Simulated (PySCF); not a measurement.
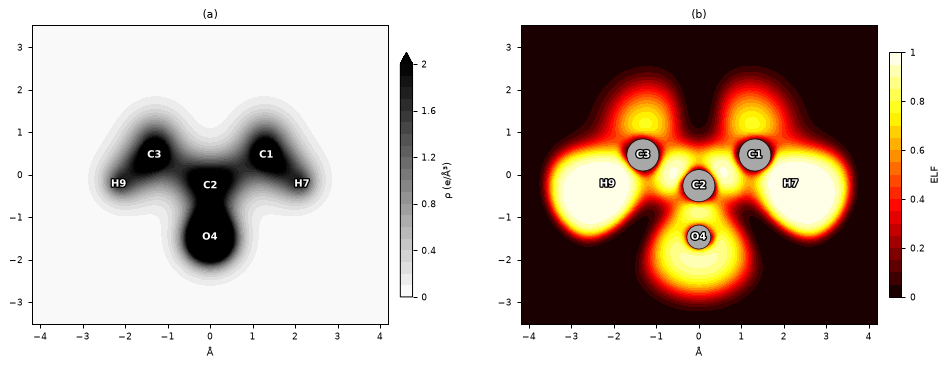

Figure. C$_{3}$H$_{6}$O (SMILES CC(C)=[O+]) (charge +1, doublet). (a) electron density; (b) electron localisation function on the plane of atoms C3, C2 and O4. Grey discs cover the atomic cores in the ELF map.

Geometry: PBE0-D3(BJ)/def2-SVP.

Theory: DFT single point, gas phase, functional wB97X (PySCF).

The calculation's input:

```
{"job": {"kind": "sp", "xc": "wB97X", "basis": "ma-def2-TZVP", "d3": "d3bj", "grid": 2}, "charge": 1, "multiplicity": 2}
C     -1.246322     0.427870    -0.165330
C     -0.087505    -0.285269     0.473712
C      1.302472    -0.242095    -0.097546
O     -0.280593    -0.918409     1.485699
H     -1.451379    -0.114960    -1.105479
H     -0.915388     1.450474    -0.406322
H     -2.132805     0.425850     0.479995
H      1.656555     0.793977     0.049379
H      1.971495    -0.951769     0.403404
H      1.223229    -0.444151    -1.177539
```

Launched as:

```sh
OMP_NUM_THREADS=1 python redox_run.py task.json out
```

> Read the bonding off the picture.

The section cuts through C, O and H sites. C–O (1.21 Å): the density is about 3.5 e/Å³ at the midpoint; the ELF peaks at about 0.90 between the atoms (a short, multiple covalent bond). C–C (1.50 Å): the density is about 1.7 e/Å³ at the midpoint; the ELF peaks at about 0.95 between the atoms: localised, covalent bonding. C–H (1.10 Å): ρ is about 2 e/Å³ halfway; the ELF climbs to about 1 towards the hydrogen, as it does in any bond to H (a covalent bond by its length). The ELF also peaks beside O4, away from the bonds: non-bonding electrons, paired or unpaired.

Time and hardware: the PySCF run behind this (10 atoms in its input) took 28 s of wall time on one thread of Arm Neoverse N1, with a peak memory of 0.65 GiB. The host was shared, so the time is rough.
